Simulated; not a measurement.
# Stack of 2H-MoSe2 under Hf2CF2 MXene, shifted by a third of the diagonal in a perpendicular field, part 2 of 3

Aim: how the stack of 2H-MoSe2 under Hf2CF2 MXene, shifted by a third of the diagonal screens a field along its normal, and what the field does to its bands. A positive field points along +c.

Plane-wave DFT, PBE-D4, built-in PAW.

So far. Step 2 (Relaxing the slab): The lattice constant a goes from 3.304 to 3.270 Å.

## (3) Atoms held, field 0

A sawtooth potential applies the field, turning back in the middle of the vacuum. With the dipole correction the typed value is the field outside the slab. The induced dipole is small, so the SCF threshold is tight.

The cell differs from the one that the last finished run ended in (c 53.022 → 29.336 Å).

input.yaml reads:

```yaml
crystal:
  lattice:
    - [3.2697658337, 0.0, 0.0]
    - [-1.6348829168, 2.8317002764, 0.0]
    - [0.0, 0.0, 29.3358329936]
  atoms:
    - { symbol: Se, position: [0.3333333333, 0.6666666667, 0.3067920383] }
    - { symbol: Mo, position: [0.0, 0.0, 0.3640121869] }
    - { symbol: Se, position: [0.3333333333, 0.6666666667, 0.4211281742] }
    - { symbol: F, position: [0.6666666667, 0.3333333333, 0.5198825337] }
    - { symbol: Hf, position: [0.0, 0.0, 0.5655570754] }
    - { symbol: C, position: [0.3333333333, 0.6666666667, 0.6064040282] }
    - { symbol: Hf, position: [0.6666666667, 0.3333333333, 0.6472290573] }
    - { symbol: F, position: [0.0, 0.0, 0.6932079617] }
kpoints:
  mp_grid: { grid: [18, 18, 1] }
  band_path:
    path: [[0, 0, 0], [0.5, 0, 0], [0.33333333, 0.33333333, 0], [0, 0, 0]]
    npoints: 16
hamiltonian:
  xc: pbe
  dispersion: d4
scf:
  occupations: { method: fermi_dirac, width: 0.02585 }
  convergence: { dr2_threshold: 1.0e-10 }
efield:
  axis: 3
  dipole_correction: true
  ramp_position: 0.97
  ramp_width: 0.06
  amplitude: 0
output:
  dos: { projected: true, e_range: [-6, 5] }
  bader: true
  write_potential: true
  write_density: true
  volumetric_format: npy
  elf: true
```

Started as:

```sh
> dft run input.yaml --threads 4 --pin off --max-ram 6144MiB --backend cpu --events-out ev --progress --plain --runs-dir out
```

Numbers of over 12 decimals in the logs are rounded to 6 here.

What it wrote:

```text
[...]
Crystal: 8 atoms, lattice volume = 271.620 Å³
Basis set: ecut = 420 eV, 5415 PW (Γ)
Bands: 70, of which v1, the nominal top of the filled ones, is band 58 counted from 1 (57 counted from 0)
Symmetry: 6 space group operations
[...]
k-points: 37 of 324 (time reversal used)
[...]
SCF iter   1: F=—  HF=-49213.791566 eV  |F-HF|=—  |Δ(HF+E_count)|=         —  Δρ=4.62e-3  dr2=1.05e-1  ethr=1.77e-3  p=0.028 e·Å  D=1.86e-2 V/Å  ΔV_dip=-0.55 eV  dr2_dipole=9.40e-4  V_vac-E_F(+/−)=3.68/4.23 eV  ⟨swp⟩=7.6  Hψ=9901  notcnv=0  defer=33
efield: sawtooth ramp at fractional position 0.9700 (set: `efield.ramp_position`, or a place that a band, a saddle search or an elastic batch's reference lends), width 0.0600; the density the first Hamiltonian is built on has a dipole p = 0.028 e·Å; the dipole correction subtracts the counter field D = 1.86e-2 V/Å, which shifts the + side's vacuum level by -0.55 eV against the − side's; the planar-averaged density in the ramp window peaks in size at 2.3e-5 e/Å³
[...]
SCF iter   2: F=—  HF=-49214.152593 eV  |F-HF|=—  |Δ(HF+E_count)|=   3.61e-1  Δρ=1.14e-2  dr2=3.82e0  ethr=9.03e-5  p=0.098 e·Å  D=6.52e-2 V/Å  ΔV_dip=-1.91 eV  dr2_dipole=6.40e-1  V_vac-E_F(+/−)=3.51/5.42 eV  ⟨swp⟩=4.9  Hψ=6118  notcnv=0  defer=147
[...]
SCF iter  17: F=-49213.783459 eV  HF=-49213.783459 eV  |F-HF|=9.46e-11  |Δ(HF+E_count)|=  1.46e-11  Δρ=8.35e-8  dr2=7.33e-11  ethr=1.00e-12  p=0.009 e·Å  D=5.98e-3 V/Å  ΔV_dip=-0.18 eV  dr2_dipole=7.31e-13  V_vac-E_F(+/−)=3.59/3.77 eV  ⟨swp⟩=15.2  Hψ=9055  notcnv=0
SCF 1 converged in 17 iterations: F = -49213.783459 eV  dr2 = 7.33e-11
[...]
NSCF: frozen V_eff on 49 k-points
efield: sawtooth ramp at fractional position 0.9700 (kept from the solve that this one continues, or follows in the run), width 0.0600; the density the first Hamiltonian is built on has a dipole p = 0.009 e·Å; the dipole correction subtracts the counter field D = 5.98e-3 V/Å, which shifts the + side's vacuum level by -0.18 eV against the − side's; the planar-averaged density in the ramp window peaks in size at 9.8e-6 e/Å³
[...]
SCF converged after 17 iterations
Free energy (F): -49213.783459 eV
[...]
Internal energy: -49213.778587 eV  (E = F + TS)
E sigma→0 (E₀):  -49213.781023 eV
Entropy (-TS):   -0.004872 eV (-0.609 meV/atom)
Fermi energy:    5.209680 eV
Dipole field:    D = 0.005980 V/Å  (p = 0.008977 e·Å, saw-weighted, corrected)
Work function:   Φ+ = 3.5935 eV   Φ− = 3.7689 eV
Levels:          The Fermi level and band energies are counted from a zero that moves with the ramp; work functions are not
[...]
--- Band table (eV; the first three rows and the last of 37) ---
  k-point 0: bands = [... 54 lower, 2.6244, 2.6244, 3.3267, 5.3564, 5.3564, 5.7648, 6.6010, 6.6622, ... 8 higher]
  k-point 1: bands = [... 54 lower, 2.5498, 2.6911, 3.3194, 5.2056, 5.4294, 5.7860, 6.5135, 6.6358, ... 8 higher]
  k-point 2: bands = [... 54 lower, 2.3504, 2.7561, 3.2794, 4.8551, 5.6439, 5.8537, 6.1820, 6.2368, ... 8 higher]
  k-point 36: bands = [... 54 lower, 1.3583, 1.4860, 3.7130, 5.3020, 5.5711, 6.2001, 6.3467, 6.4069, ... 8 higher]
--- Bader charges: 8 sites ---
  site symbol  charge [e]  shift [e]
     0     Se     -0.4843     0.0005
     1     Mo      0.9688     0.0011
     2     Se     -0.4758     0.0005
     3      F     -0.8131     0.0002
     4     Hf      1.9172     0.0018
     5      C     -2.2266     0.0032
     6     Hf      1.9154     0.0018
     7      F     -0.8016     0.0002
  estimated error of the sums over rays = 8.0e-4 e
```

Elapsed: 1.7 min, on 4 threads of Arm Neoverse N1, shared host; peak memory 1.3 GiB; 6.6 min of CPU time.

Numbers from this step:

| Item | Value |
| --- | --- |
| energy at zero smearing | -49213.7810 eV |
| work function, upper face | 3.593 eV |
| work function, lower face | 3.769 eV |
| dipole along the normal | 0.008977 e·Å |
| step between the vacuum levels | -0.1755 eV |

Running mean over a fixed 2.8 Å (it still follows the layers) of the planar mean; the ramp of the sawtooth is left out. Electron's electrostatic potential energy less the Fermi level against z:

```csv
z (Å),electron's electrostatic potential energy less the Fermi level (eV)
5.0,3.77
7.5,1.05
10.0,-10.6
12.5,-4.46
15.0,-3.43
17.5,-11.5
20.0,-6.84
22.5,3.50
25.0,3.59
```

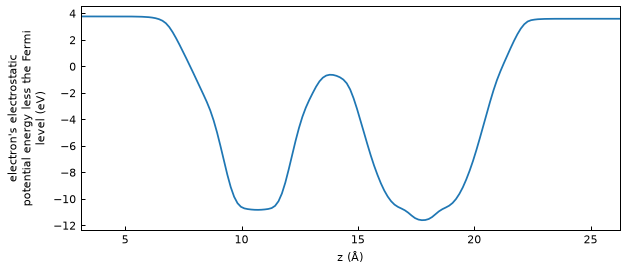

Electron's electrostatic potential energy less the Fermi level, plotted against z.

The density of states has structure finer than the step of the table below, so its rows give means over 0.25 eV, whole bins alone (the curve runs from -6 to 1.99 eV). Peaks (eV: height): -5.370: 10.1, -5.200: 8.26, -5.040: 8.03, -3.880: 11.2, -3.550: 7.69, 0.510: 9.90, 0.780: 9.31.

The density of states by energy, zero at the Fermi level; means over each step:

```csv
energy (eV),density of states (states/eV a cell)
-5.75,0.672
-5.50,1.42
-5.25,6.90
-5.00,5.43
-4.75,4.68
-4.50,5.84
-4.25,5.92
-4.00,6.02
-3.75,5.28
-3.50,5.98
-3.25,3.35
-3.00,3.22
-2.75,2.45
-2.50,2.72
-2.25,3.47
-2.00,3.93
-1.75,2.31
-1.50,1.12
-1.25,0.910
-1.00,1.02
-0.75,1.31
-0.50,0.835
-0.25,0.534
0.00,1.48
0.25,5.33
0.50,4.63
0.75,6.16
1.00,5.49
1.25,4.39
1.50,3.33
1.75,3.10
```

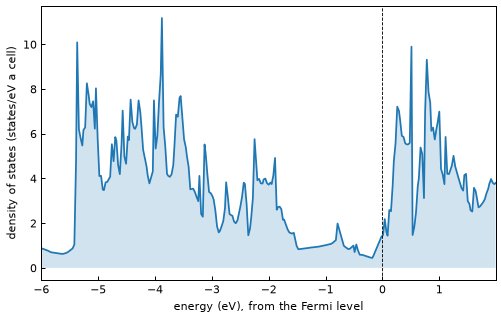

Density of states against energy.

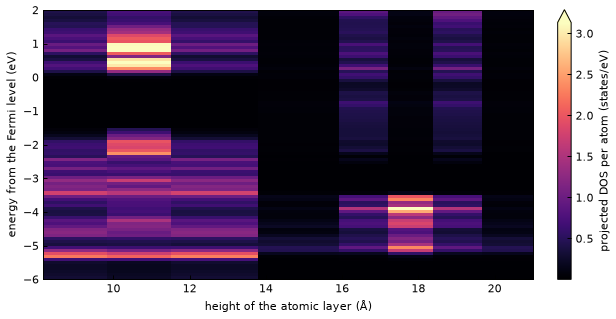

Projected DOS per atom over height of the atomic layer and energy from the Fermi level. Layers: Se Mo Se F Hf C Hf F from below.

Electronic bands along the path, in eV, zero at the Fermi level:

| point | band 55 | band 56 | band 57 | band 58 | band 59 | band 60 | band 61 | band 62 |
| --- | --- | --- | --- | --- | --- | --- | --- | --- |
| Γ | -2.59 | -2.59 | -1.88 | 0.15 | 0.15 | 0.56 | 1.39 | 1.45 |
| M | -3.50 | -2.42 | -2.25 | -2.08 | 0.51 | 0.89 | 2.05 | 2.46 |
| K | -3.85 | -3.72 | -1.50 | 0.09 | 0.36 | 0.99 | 1.14 | 1.20 |
| Γ | -2.59 | -2.59 | -1.88 | 0.15 | 0.15 | 0.56 | 1.39 | 1.45 |

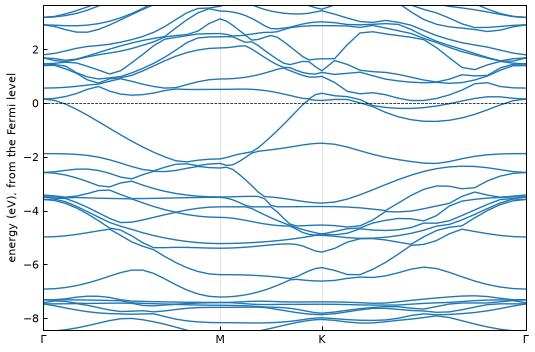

Electronic bands along the path.

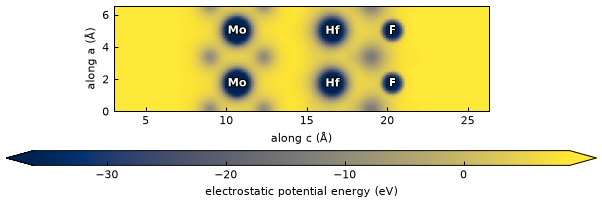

Electrostatic potential energy in the ca plane at fractional y = 1.000, with atoms of Mo and Hf and F within 0.2 Å of it. With pseudopotentials it is smooth inside the atoms' cores, unlike the true potential. The map starts off the cell's origin, so that atoms lie inside it. The far vacuum is left out of the map.

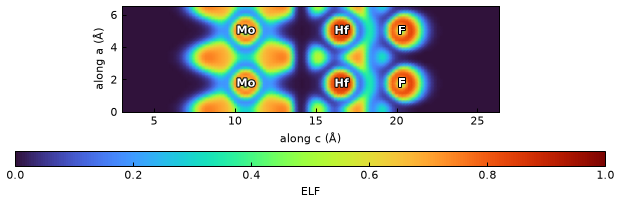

ELF in the ca plane at fractional y = 1.000, with atoms of Mo and Hf and F within 0.2 Å of it. It is the smooth field of the valence electrons, not physical close to the nuclei. The map starts off the cell's origin, so that atoms lie inside it. The far vacuum is left out of the map.

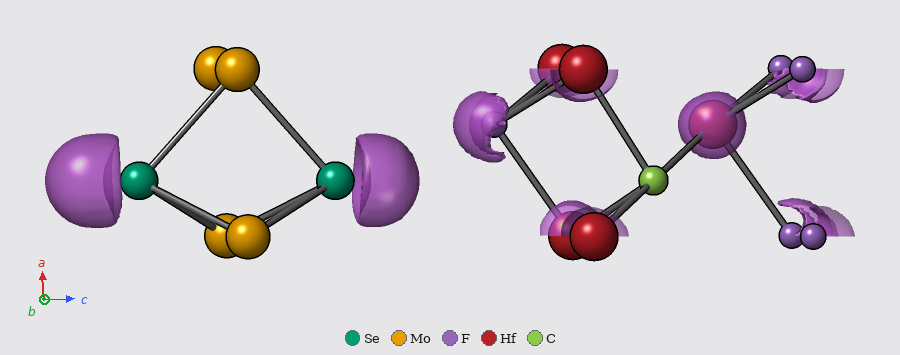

Surface of ELF = 0.81. Bonds to atoms that aren't drawn are left out.

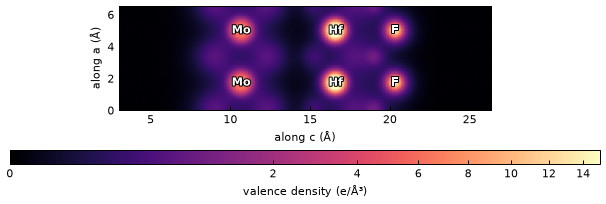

Valence density in the ca plane at fractional y = 1.000, with atoms of Mo and Hf and F within 0.2 Å of it. It is the smooth field of the valence electrons, not physical close to the nuclei. The map starts off the cell's origin, so that atoms lie inside it. The colour scale is stretched toward low values. The far vacuum is left out of the map.

The work function of the upper face is 3.59 eV.

## (4) Atoms held, field 0.05 V/Å

input.yaml: that of step 3 with these lines changed.

```diff
@@ -30,6 +30,4 @@
   ramp_width: 0.06
-  amplitude: 0
+  amplitude: 0.05
 output:
-  dos: { projected: true, e_range: [-6, 5] }
-  bader: true
   write_potential: true
@@ -37,2 +35 @@
   volumetric_format: npy
-  elf: true
```

What it wrote:

```text
[...]
Crystal: 8 atoms, lattice volume = 271.620 Å³
Basis set: ecut = 420 eV, 5415 PW (Γ)
Bands: 70, of which v1, the nominal top of the filled ones, is band 58 counted from 1 (57 counted from 0)
Symmetry: 6 space group operations
[...]
k-points: 37 of 324 (time reversal used)
[...]
k-point 0: bands = [... 54 lower, 2.6023, 2.6023, 3.3029, 5.3481, 5.3481, 5.7573, 6.6186, 6.6396, ... 8 higher]
  k-point 1: bands = [... 54 lower, 2.5277, 2.6683, 3.2957, 5.1975, 5.4211, 5.7784, 6.4911, 6.6131, ... 8 higher]
  k-point 2: bands = [... 54 lower, 2.3283, 2.7323, 3.2561, 4.8472, 5.6355, 5.8461, 6.1589, 6.2134, ... 8 higher]
  k-point 36: bands = [... 54 lower, 1.3497, 1.4621, 3.6910, 5.2802, 5.5640, 6.1796, 6.3390, 6.3956, ... 8 higher]
[key lines of the parts left out:]
SCF converged after 41 iterations
Free energy (F): -49213.784697 eV
Fermi energy:    5.200900 eV
Dipole field:    D = 0.027039 V/Å  (p = 0.040587 e·Å, saw-weighted, corrected)
```

Wall time 4.9 min (4 threads); peak memory 1.9 GiB.

The dipole is 0.0406 e·Å, 0.0316 e·Å from its value without field.

## (5) Single point, field -0.05 V/Å

input.yaml: that of step 4 with these lines changed.

```diff
@@ -30,3 +30,3 @@
   ramp_width: 0.06
-  amplitude: 0.05
+  amplitude: -0.05
 output:
```

What it wrote:

```text
[...]
Crystal: 8 atoms, lattice volume = 271.620 Å³
Basis set: ecut = 420 eV, 5415 PW (Γ)
Bands: 70, of which v1, the nominal top of the filled ones, is band 58 counted from 1 (57 counted from 0)
Symmetry: 6 space group operations
[...]
k-points: 37 of 324 (time reversal used)
[...]
k-point 0: bands = [... 54 lower, 2.6508, 2.6508, 3.3546, 5.3603, 5.3603, 5.7678, 6.5775, 6.6889, ... 8 higher]
  k-point 1: bands = [... 54 lower, 2.5762, 2.7182, 3.3471, 5.2092, 5.4333, 5.7892, 6.5398, 6.6602, ... 8 higher]
  k-point 2: bands = [... 54 lower, 2.3768, 2.7839, 3.3069, 4.8586, 5.6477, 5.8568, 6.2086, 6.2646, ... 8 higher]
  k-point 36: bands = [... 54 lower, 1.3624, 1.5141, 3.7394, 5.3282, 5.5739, 6.2221, 6.3499, 6.4163, ... 8 higher]
[key lines of the parts left out:]
SCF converged after 23 iterations
Free energy (F): -49213.783791 eV
Fermi energy:    5.213947 eV
Dipole field:    D = -0.014755 V/Å  (p = -0.022148 e·Å, saw-weighted, corrected)
```

The job ended after 91 s (4 threads; peak memory 1.2 GiB; 6 min of CPU time).

The dipole is -0.0221 e·Å, -0.0311 e·Å from its value without field.

## (6) Single point, field 0.1 V/Å

input.yaml: that of step 5 with these lines changed.

```diff
@@ -30,3 +30,3 @@
   ramp_width: 0.06
-  amplitude: -0.05
+  amplitude: 0.1
 output:
```

What it wrote:

```text
[...]
Crystal: 8 atoms, lattice volume = 271.620 Å³
Basis set: ecut = 420 eV, 5415 PW (Γ)
Bands: 70, of which v1, the nominal top of the filled ones, is band 58 counted from 1 (57 counted from 0)
Symmetry: 6 space group operations
[...]
k-points: 37 of 324 (time reversal used)
[...]
k-point 0: bands = [... 54 lower, 2.5823, 2.5823, 3.2811, 5.3374, 5.3374, 5.7476, 6.6191, 6.6191, ... 8 higher]
  k-point 1: bands = [... 54 lower, 2.5077, 2.6475, 3.2740, 5.1871, 5.4104, 5.7685, 6.4707, 6.5921, ... 8 higher]
  k-point 2: bands = [... 54 lower, 2.3082, 2.7104, 3.2347, 4.8370, 5.6248, 5.8363, 6.1372, 6.1923, ... 8 higher]
  k-point 36: bands = [... 54 lower, 1.3388, 1.4402, 3.6710, 5.2604, 5.5546, 6.1600, 6.3290, 6.3830, ... 8 higher]
[key lines of the parts left out:]
SCF converged after 42 iterations
Free energy (F): -49213.787522 eV
Fermi energy:    5.189787 eV
Dipole field:    D = 0.048260 V/Å  (p = 0.072442 e·Å, saw-weighted, corrected)
```

It took 2 min on 4 threads; peak memory 1.2 GiB; 7.8 min of CPU time.

The dipole is 0.0724 e·Å, 0.0635 e·Å from its value without field.

## (7) Atoms held, field 0.2 V/Å

input.yaml: that of step 6 with these lines changed.

```diff
@@ -30,3 +30,3 @@
   ramp_width: 0.06
-  amplitude: 0.1
+  amplitude: 0.2
 output:
```

What it wrote:

```text
[...]
Crystal: 8 atoms, lattice volume = 271.620 Å³
Basis set: ecut = 420 eV, 5415 PW (Γ)
Bands: 70, of which v1, the nominal top of the filled ones, is band 58 counted from 1 (57 counted from 0)
Symmetry: 6 space group operations
[...]
k-points: 37 of 324 (time reversal used)
[...]
k-point 0: bands = [... 54 lower, 2.5450, 2.5450, 3.2399, 5.3123, 5.3123, 5.7244, 6.5808, 6.5808, ... 8 higher]
  k-point 1: bands = [... 54 lower, 2.4703, 2.6086, 3.2331, 5.1626, 5.3853, 5.7452, 6.4322, 6.5522, ... 8 higher]
  k-point 2: bands = [... 54 lower, 2.2708, 2.6694, 3.1946, 4.8129, 5.5998, 5.8131, 6.0956, 6.1532, ... 8 higher]
  k-point 36: bands = [... 54 lower, 1.3132, 1.3990, 3.6339, 5.2236, 5.5323, 6.1221, 6.3053, 6.3557, ... 8 higher]
[key lines of the parts left out:]
SCF converged after 40 iterations
Free energy (F): -49213.797968 eV
Fermi energy:    5.163782 eV
Dipole field:    D = 0.090971 V/Å  (p = 0.136553 e·Å, saw-weighted, corrected)
```

The job ended after 4.9 min (4 threads; peak memory 1.9 GiB; 19 min of CPU time).

The dipole is 0.137 e·Å, 0.128 e·Å from its value without field.

## (8) Atoms held, field 0.3 V/Å

input.yaml: that of step 7 with these lines changed.

```diff
@@ -30,4 +30,6 @@
   ramp_width: 0.06
-  amplitude: 0.2
+  amplitude: 0.3
 output:
+  dos: { projected: true, e_range: [-6, 5] }
+  bader: true
   write_potential: true
@@ -35 +37,2 @@
   volumetric_format: npy
+  elf: true
```

What it wrote:

```text
[...]
Crystal: 8 atoms, lattice volume = 271.620 Å³
Basis set: ecut = 420 eV, 5415 PW (Γ)
Bands: 70, of which v1, the nominal top of the filled ones, is band 58 counted from 1 (57 counted from 0)
Symmetry: 6 space group operations
[...]
k-points: 37 of 324 (time reversal used)
[...]
--- Bader charges: 8 sites ---
  site symbol  charge [e]  shift [e]
     0     Se     -0.4992     0.0005
     1     Mo      0.9682     0.0011
     2     Se     -0.4750     0.0005
     3      F     -0.8134     0.0002
     4     Hf      1.9166     0.0018
     5      C     -2.2269     0.0031
     6     Hf      1.9254     0.0018
     7      F     -0.7957     0.0002
  estimated error of the sums over rays = 8.4e-4 e
[key lines of the parts left out:]
SCF converged after 39 iterations
Free energy (F): -49213.814843 eV
Fermi energy:    5.134767 eV
Dipole field:    D = 0.133886 V/Å  (p = 0.200972 e·Å, saw-weighted, corrected)
```

Run time: 4.9 min. Hardware: 4 threads; peak memory 1.9 GiB; 19 min of CPU time.

The dipole is 0.201 e·Å, 0.192 e·Å from its value without field.

## (9) Response, atoms held

This step: plane-wave DFT, PBE-D4, built-in PAW; response to a field along the normal, atoms held.

The dipoles give the slope, and the difference of two potentials shows where the field is screened.

This step gave:

| Quantity | Value |
| --- | --- |
| equivalent conductor thickness p/(ε₀AE) | 12.33 Å |
| distance between the outer atoms | 11.34 Å |

Dipole of the cell against applied field:

```
applied field (V/Å)  dipole of the cell (e·Å)
             -0.050                   -0.0221
              0.000                   0.00898
              0.050                    0.0406
              0.100                    0.0724
              0.200                     0.137
              0.300                     0.201
```

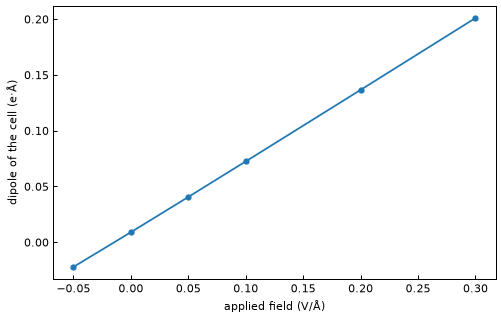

Dipole of the cell against applied field.

Local field over the applied field, running mean. From the potentials at -0.05 and 0.05 V/Å; running mean over 2.5 Å. Table of local field over applied field by z:

```
z (Å)  local field over applied field
    6                           0.959
    8                           0.439
   10                          0.0311
   12                          0.0211
   14                          0.0931
   16                          0.0452
   18                          0.0221
   20                           0.355
   22                           0.903
   24                           0.999
```

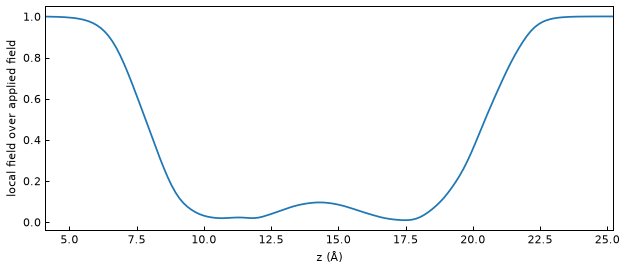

Local field over applied field, plotted against z.

The induced electron density oscillates, so the rows of the table below give means over windows of 2 Å about each position, cut where the curve ends. Its maxima inside the range that stand out by 2 % of the span (Å: e/Å³ per V/Å): 7.9: 0.00361, 10.7: 0.00116, 11.6: 2.2e-5, 14.7: 4.3e-4, 15.4: 3.4e-4, 16.6: 3.3e-4, 19.8: -7.7e-4, 20.5: -0.00146. Its minima: 10.1: -8.7e-4, 11.1: -3.0e-4, 13.3: -5.4e-4, 15.1: 1.8e-4, 16.0: 3.4e-5, 19.2: -0.00154, 20.2: -0.00201, 21.0: -0.00307.

Electrons, planar mean, per unit field. Table of induced electron density by z; means over each step:

```csv
z (Å),induced electron density (e/Å³ per V/Å)
6,3.4e-4
8,0.00224
10,1.9e-4
12,-1.5e-4
14,-8.3e-5
16,2.1e-4
18,-2.4e-4
20,-0.00163
22,-8.7e-4
24,-6.5e-6
```

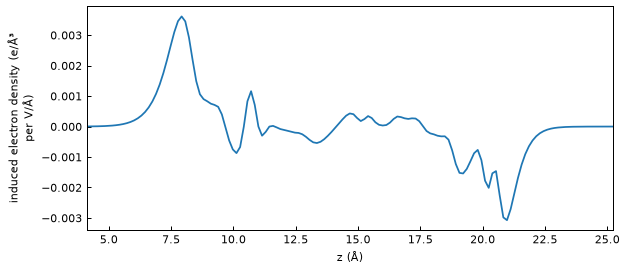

Induced electron density against z.

By hand: between -0.05 and 0.05 V/Å the dipole changes by 0.06273 e·Å, a slope of 0.6273 e·Å²/V. A perfect conductor of thickness t has p = ε₀AEt, so t = 180.95 × 0.6273 / 9.259 = 12.26 Å (e/ε₀ = 180.95 V·Å, A in Å²).

The induced dipole is that of a conductor 12.33 Å thick.

(Continued in part 3 of 3.)

[Logs are printed without paths, hosts, clocks, repeated set-up lines and the standing remarks that a program may print on its own settings, such as how far it seeks lower states.]

[Hosts, paths, dates, database ids (printed as entryN), source tags and the programs' standing remarks are cut or masked in the printed files.]

[Maps of the electrostatic potential energy from the program leave out the sawtooth potential of an applied field or a dipole correction, so their vacuum need not be flat; planar profiles and work functions include it.]
